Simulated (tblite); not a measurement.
# Run report: C₃H₉NO₂Si₂, geometry relaxation

System: C₃H₉NO₂Si₂.
Method: GFN2-xTB geometry optimisation, gas phase (tblite 0.8.0).

It belongs to a series of runs on one base structure; here: H on C replaced by CHO.

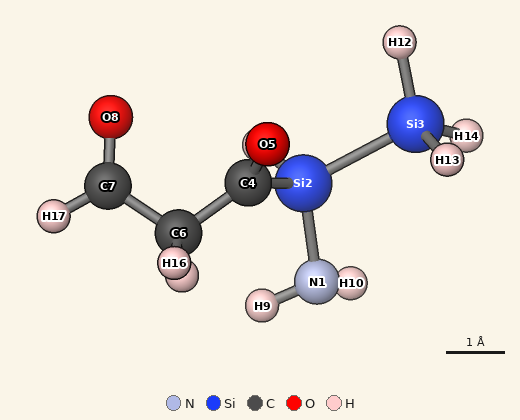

**Figure 1.** The input geometry (ball-and-stick view, seen at a tilt; atoms are numbered from 1 in the order of the input).

Input:
```
{"job": {"kind": "relax", "xc": "GFN2-xTB", "basis": "xTB"}, "charge": 0, "multiplicity": 1}
N      1.125300    -1.755700    -0.370900
Si     0.873500     0.019600    -0.374400
Si     2.587000     1.098100     0.598900
C     -0.650800     0.352500     0.603500
O     -0.689000     1.206500     1.483800
C     -1.865200    -0.485400     0.311400
C     -2.819700     0.285800    -0.543100
O     -2.588400     1.422700    -0.901500
H      0.282400    -2.190200    -0.839500
H      2.004100    -1.956900    -0.860400
H      0.667800     0.471300    -1.745600
H      2.382000     2.534600     0.394000
H      2.513300     0.737200     2.042900
H      3.840400     0.666400     0.015300
H     -1.531800    -1.380200    -0.263300
H     -2.396800    -0.793800     1.259100
H     -3.741100    -0.220500    -0.820200
```

The first line tells a small driver script what to run in tblite; the rest is the geometry in Å.

Command:
```bash
OMP_NUM_THREADS=1 python <driver script> task.json out
```

The program's output:
```
step      E/eV     max force
  0    -692.66093    2.471
  1    -692.82166    2.368
  2    -692.92110    0.657
  3    -692.95043    0.483
  4    -693.00988    0.700
  5    -693.03819    0.678
  6    -693.05767    0.423
  7    -693.07478    0.348
  8    -693.09803    0.405
  9    -693.11134    0.303
 10    -693.12059    0.181
 11    -693.12600    0.177
 12    -693.13111    0.194
 13    -693.13521    0.135
 14    -693.13758    0.110
 15    -693.13921    0.102
 16    -693.14128    0.122
 17    -693.14398    0.160
 18    -693.14665    0.146
 19    -693.14873    0.119
 20    -693.15042    0.118
 21    -693.15208    0.093
 22    -693.15363    0.094
 23    -693.15490    0.098
 24    -693.15622    0.103
 25    -693.15814    0.136
 26    -693.16071    0.161
 27    -693.16310    0.131
 28    -693.16457    0.093
 29    -693.16547    0.098
 30    -693.16671    0.117
 31    -693.16884    0.125
 32    -693.17160    0.159
 33    -693.17391    0.141
 34    -693.17573    0.137
 35    -693.17777    0.182
 36    -693.17992    0.181
 37    -693.18212    0.128
 38    -693.18407    0.174
 39    -693.18548    0.282
 40    -693.18819    0.329
 41    -693.19173    0.185
 42    -693.20193    0.310
 43    -693.20514    0.309
 44    -693.20677    0.146
 45    -693.20779    0.058
 46    -693.20841    0.058
 47    -693.20982    0.081
 48    -693.21087    0.099
 49    -693.21227    0.112
 50    -693.21341    0.106
 51    -693.21439    0.073
 52    -693.21516    0.078
 53    -693.21612    0.080
 54    -693.21731    0.113
 55    -693.21859    0.132
 56    -693.21976    0.119
 57    -693.22079    0.100
 58    -693.22176    0.083
 59    -693.22276    0.104
 60    -693.22353    0.122
 61    -693.22432    0.153
 62    -693.22510    0.077
 63    -693.22692    0.196
 64    -693.22816    0.273
 65    -693.23101    0.390
 66    -693.23347    0.290
 67    -693.23594    0.425
 68    -693.23833    0.322
 69    -693.24175    0.186
 70    -693.24651    0.587
 71    -693.24963    0.311
 72    -693.25363    0.316
 73    -693.25794    0.458
 74    -693.26015    0.111
 75    -693.26254    0.125
 76    -693.26654    0.296
 77    -693.26945    0.262
 78    -693.27474    0.384
 79    -693.28050    0.418
 80    -693.28805    0.613
 81    -693.29478    0.231
 82    -693.29983    0.825
 83    -693.30845    0.177
 84    -693.31325    0.168
 85    -693.32015    0.259
 86    -693.32558    0.142
 87    -693.33229    0.164
 88    -693.33419    0.614
 89    -693.33578    0.398
 90    -693.33769    0.083
 91    -693.33813    0.051
 92    -693.33867    0.108
 93    -693.33920    0.074
 94    -693.34217    0.121
 95    -693.34385    0.143
 96    -693.34527    0.149
 97    -693.34631    0.124
 98    -693.34740    0.127
 99    -693.34840    0.191
100    -693.34986    0.107
101    -693.35170    0.081
102    -693.35296    0.155
103    -693.35393    0.104
104    -693.35511    0.090
105    -693.35670    0.059
106    -693.35734    0.065
107    -693.35824    0.111
108    -693.35903    0.069
109    -693.36027    0.094
110    -693.36203    0.086
111    -693.36356    0.097
112    -693.36530    0.172
113    -693.36741    0.200
114    -693.36948    0.209
115    -693.37146    0.101
116    -693.37296    0.316
117    -693.37585    0.180
118    -693.37883    0.136
119    -693.38158    0.329
120    -693.38330    0.491
121    -693.38634    0.197
122    -693.38844    0.102
123    -693.39212    0.256
124    -693.39811    0.265
125    -693.40430    0.275
126    -693.40701    0.185
127    -693.41102    0.173
128    -693.41485    0.224
129    -693.42135    0.171
130    -693.42695    0.183
131    -693.43175    0.157
132    -693.43653    0.208
133    -693.44251    0.239
134    -693.44769    0.283
135    -693.45105    0.295
136    -693.45388    0.154
137    -693.45617    0.104
138    -693.45760    0.107
139    -693.45877    0.109
140    -693.45946    0.139
141    -693.46005    0.070
142    -693.46081    0.063
143    -693.46240    0.084
144    -693.46319    0.089
145    -693.46392    0.067
146    -693.46425    0.034
147    -693.46445    0.038
148    -693.46464    0.035
149    -693.46480    0.027
150    -693.46491    0.037
151    -693.46497    0.031
152    -693.46503    0.033
153    -693.46509    0.028
154    -693.46518    0.028
155    -693.46531    0.037
156    -693.46549    0.036
157    -693.46568    0.030
158    -693.46585    0.025
159    -693.46598    0.023
160    -693.46609    0.028
161    -693.46619    0.024
162    -693.46628    0.021
163    -693.46634    0.016
164    -693.46637    0.016
165    -693.46639    0.010
```

Trajectory as extended XYZ (Å, eV, eV/Å), 6 of the 166 frames kept, from step=0 to step=165:
```
17
Properties=species:S:1:pos:R:3:forces:R:3 step=0 energy=-692.66093
N     1.1253   -1.7557   -0.3709   -1.1400   0.9380  -0.8790
Si    0.8735    0.0196   -0.3744    1.2940  -1.2660  -0.9310
Si    2.5870    1.0981    0.5989   -0.1180   0.2550   0.9540
C    -0.6508    0.3525    0.6035   -1.1790   1.0570   1.8970
O    -0.6890    1.2065    1.4838    0.1960  -0.8360  -0.9160
C    -1.8652   -0.4854    0.3114   -0.3760  -1.1210   0.3160
C    -2.8197    0.2858   -0.5431    0.7740   1.7360  -0.1450
O    -2.5884    1.4227   -0.9015   -0.4990  -1.0840   0.0600
H     0.2824   -2.1902   -0.8395    1.6770   0.0790   0.5120
H     2.0041   -1.9569   -0.8604   -0.8100  -0.3440   0.2080
H     0.6678    0.4713   -1.7456   -0.3210   0.1090  -0.3220
H     2.3820    2.5346    0.3940    0.2350  -0.0470   0.1020
H     2.5133    0.7372    2.0429    0.3100   0.2730  -0.3720
H     3.8404    0.6664    0.0153    0.3630   0.0220  -0.0220
H    -1.5318   -1.3802   -0.2633   -0.5130   0.3120   0.5170
H    -2.3968   -0.7938    1.2591    0.4730   0.1940  -0.8880
H    -3.7411   -0.2205   -0.8202   -0.3660  -0.2770  -0.0910
17
Properties=species:S:1:pos:R:3:forces:R:3 step=33 energy=-693.17391
N     1.1579   -1.6303   -0.5025   -0.0170   0.0090   0.0090
Si    0.8720    0.0787   -0.4903   -0.0310   0.0470   0.0520
Si    2.6156    1.1090    0.6148    0.0440   0.0080  -0.0160
C    -0.6662    0.2479    0.6697   -0.1120   0.0400  -0.0750
O    -0.5867    0.9228    1.6711    0.0110  -0.0480  -0.0580
C    -1.9738   -0.4667    0.3424   -0.0060  -0.0230   0.0120
C    -2.8491    0.2857   -0.6245    0.0850   0.0650  -0.0700
O    -2.5693    1.2901   -1.2100    0.0860   0.0010  -0.0110
H     0.4534   -2.2790   -0.8205    0.0310   0.0110  -0.0150
H     2.0659   -1.9493   -0.7992   -0.0140  -0.0430  -0.0150
H     0.4874    0.5973   -1.8190   -0.0760   0.0000   0.0550
H     2.5800    2.5658    0.4652   -0.0260  -0.0220   0.0240
H     2.6625    0.7838    2.0411    0.0080   0.0290  -0.0170
H     3.9202    0.7000    0.0619   -0.0600  -0.0200   0.0070
H    -1.7701   -1.4458   -0.0976    0.0010   0.0060   0.0360
H    -2.5646   -0.6073    1.2539    0.0400  -0.0270   0.0150
H    -3.8422   -0.1908   -0.7663    0.0360  -0.0310   0.0650
17
Properties=species:S:1:pos:R:3:forces:R:3 step=66 energy=-693.23347
N     1.0653   -1.5909   -0.5623    0.0260   0.0090   0.0450
Si    0.8130    0.1205   -0.4213    0.0070  -0.0160  -0.0900
Si    2.6169    1.1353    0.6079   -0.1100  -0.0420  -0.0320
C    -0.6978    0.1908    0.7756    0.0230   0.0630  -0.0090
O    -0.6336    0.8067    1.8130   -0.0260   0.0010   0.0240
C    -1.9951   -0.5242    0.4061    0.0170   0.0150  -0.0270
C    -2.6906    0.2096   -0.7019    0.0440   0.2190  -0.1340
O    -2.1606    0.8360   -1.5800   -0.1090  -0.2200   0.1540
H     0.3677   -2.1889   -0.9830    0.0590   0.0700   0.0030
H     1.9818   -1.9000   -0.8428   -0.0070  -0.0580  -0.0360
H     0.3833    0.7289   -1.6904    0.0170   0.0170   0.0300
H     2.5471    2.5908    0.4533    0.0320  -0.0180  -0.0190
H     2.7167    0.8612    2.0382    0.0390  -0.0270   0.0440
H     3.8870    0.7046   -0.0018   -0.0570   0.0190   0.0290
H    -1.7553   -1.5263    0.0490    0.0410  -0.0110   0.0050
H    -2.6574   -0.5959    1.2716   -0.0020  -0.0190   0.0090
H    -3.7954    0.1538   -0.6410    0.0050  -0.0010   0.0030
17
Properties=species:S:1:pos:R:3:forces:R:3 step=99 energy=-693.34840
N     0.9962   -1.4614   -0.7274   -0.0730  -0.0460  -0.0720
Si    0.7714    0.2222   -0.4118    0.0230  -0.0030  -0.0110
Si    2.5916    1.0877    0.7122    0.0140  -0.0360  -0.0620
C    -0.7455    0.2851    0.7689    0.0030   0.0650   0.0800
O    -0.7886    1.0602    1.6930   -0.0260  -0.0250  -0.0620
C    -1.9457   -0.6231    0.4648    0.0080  -0.0110   0.0050
C    -2.6326    0.0071   -0.6988    0.0580  -0.0840  -0.1610
O    -2.3467   -0.2135   -1.8479   -0.0570   0.0770   0.1370
H     0.3014   -1.9550   -1.2742    0.0570   0.0600   0.0560
H     1.9121   -1.7520   -1.0284    0.0370  -0.0600  -0.0340
H     0.3030    0.9867   -1.5836    0.0360   0.0390   0.0240
H     2.6280    2.5449    0.6046   -0.0160   0.0430   0.0420
H     2.6630    0.7163    2.1243   -0.0200   0.0180   0.0070
H     3.8500    0.6310    0.1034   -0.0270  -0.0340  -0.0030
H    -1.5622   -1.6029    0.1836    0.0130   0.0100   0.0550
H    -2.6001   -0.6714    1.3330   -0.0080   0.0020   0.0250
H    -3.4021    0.7502   -0.4256   -0.0220  -0.0140  -0.0260
17
Properties=species:S:1:pos:R:3:forces:R:3 step=132 energy=-693.43653
N     0.8060   -1.2124   -1.0250   -0.0570   0.0230  -0.0040
Si    0.7919    0.4362   -0.5298    0.0770  -0.0240   0.0130
Si    2.5819    0.8813    0.8596    0.0080   0.0050   0.0100
C    -0.8130    0.6512    0.5019    0.0240   0.1070   0.1770
O    -1.0747    1.7206    0.9977   -0.0040  -0.1080  -0.0690
C    -1.7726   -0.5405    0.6895   -0.0250   0.0120  -0.1210
C    -2.5553   -0.4827   -0.5769   -0.0210  -0.0540  -0.0250
O    -2.1945   -0.9723   -1.6168   -0.0440   0.0250  -0.0090
H    -0.0108   -1.5386   -1.5270    0.0130  -0.0870  -0.0060
H     1.6428   -1.5765   -1.4531   -0.0560  -0.0320   0.0050
H     0.6461    1.4001   -1.6388   -0.0800   0.0390   0.0660
H     2.7744    2.3308    0.9618    0.0700  -0.0710   0.0110
H     2.4410    0.3608    2.2230   -0.0200   0.0130  -0.0050
H     3.8185    0.2836    0.3347   -0.0350   0.0750   0.0010
H    -1.1973   -1.4640    0.7466    0.0380   0.0990   0.0100
H    -2.4163   -0.3927    1.5569    0.1070   0.0400  -0.0180
H    -3.4750    0.1270   -0.5143    0.0030  -0.0610  -0.0370
17
Properties=species:S:1:pos:R:3:forces:R:3 step=165 energy=-693.46639
N     0.7495   -1.1166   -1.0670   -0.0020   0.0010   0.0000
Si    0.8101    0.5240   -0.5560   -0.0040  -0.0020   0.0000
Si    2.5847    0.8108    0.8953    0.0050   0.0030   0.0060
C    -0.8343    0.7695    0.4030    0.0020   0.0060   0.0040
O    -1.1839    1.8558    0.7885   -0.0030  -0.0040  -0.0030
C    -1.7096   -0.4694    0.6811    0.0010   0.0070   0.0010
C    -2.5430   -0.6308   -0.5419   -0.0020   0.0010   0.0000
O    -2.1795   -1.1802   -1.5515    0.0000  -0.0010   0.0040
H    -0.1031   -1.4607   -1.4944    0.0030   0.0010  -0.0090
H     1.5496   -1.5254   -1.5216    0.0030  -0.0050   0.0040
H     0.7009    1.5464   -1.6144    0.0000  -0.0010  -0.0020
H     2.9011    2.2251    1.0933    0.0020   0.0070   0.0020
H     2.3586    0.2340    2.2248    0.0010  -0.0030  -0.0020
H     3.8002    0.1817    0.3671   -0.0020  -0.0030  -0.0020
H    -1.0462   -1.3216    0.8146   -0.0010  -0.0030  -0.0020
H    -2.3296   -0.2855    1.5570   -0.0010  -0.0030  -0.0010
H    -3.5326   -0.1450   -0.4878   -0.0020  -0.0020   0.0010
```

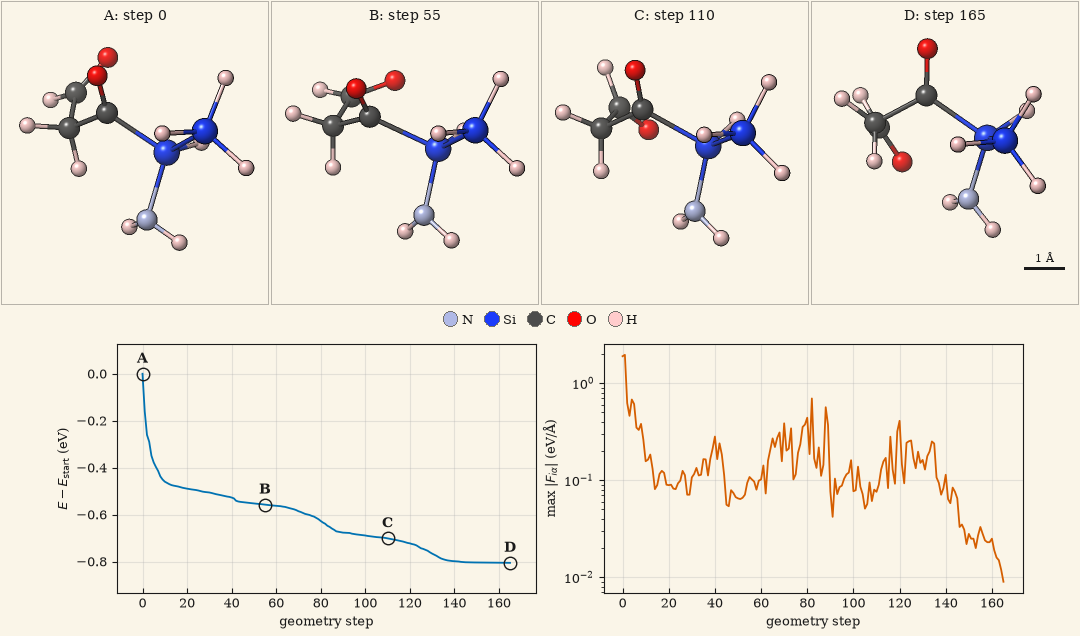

**Figure 2.** Frames of the relaxation (ball-and-stick view, seen at a tilt) above the curves, on which the letters mark them (steps are counted from 0).

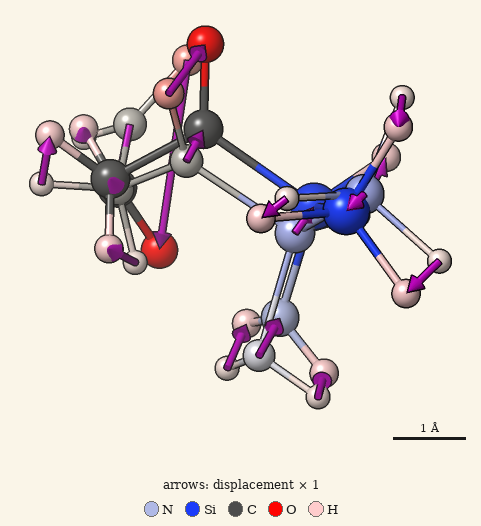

**Figure 3.** Start (faint) and end (solid) with the displacements as pink arrows, at true length (ball-and-stick view, seen at a tilt). The two geometries are laid on each other by the best rigid fit. The atom that moves furthest after the best rigid fit is O8 (2.74 Å). By element the largest moves are O 2.74 Å, H 1.27 Å, C 0.92 Å, N 0.90 Å, Si 0.49 Å. Among the contacts that change: Si2–C4 1.841 → 1.919 Å, N1–Si2 1.793 → 1.719 Å, Si2–Si3 2.246 → 2.310 Å, N1–H9 1.058 → 1.014 Å. Among the angles that change: Si2–N1–H9 107.1° → 118.6°, Si2–N1–H10 108.3° → 119.6°, Si2–Si3–H13 105.4° → 113.7°. After 165 geometry steps the energy has fallen by 0.805 eV. The largest force component goes from 1.9 to 0.009 eV/Å. (Atoms are counted from 1 in the order of the input.)

Results in brief:

| quantity | value |
| --- | --- |
| outcome | converged |
| total energy | −693.4664 eV |
| hardware | 1 CPU thread, shared host |
| wall time | 2.3 s |
| peak memory | 0.18 GiB |

Hardware used: one thread of Arm Neoverse N1. The machine was shared with other jobs.
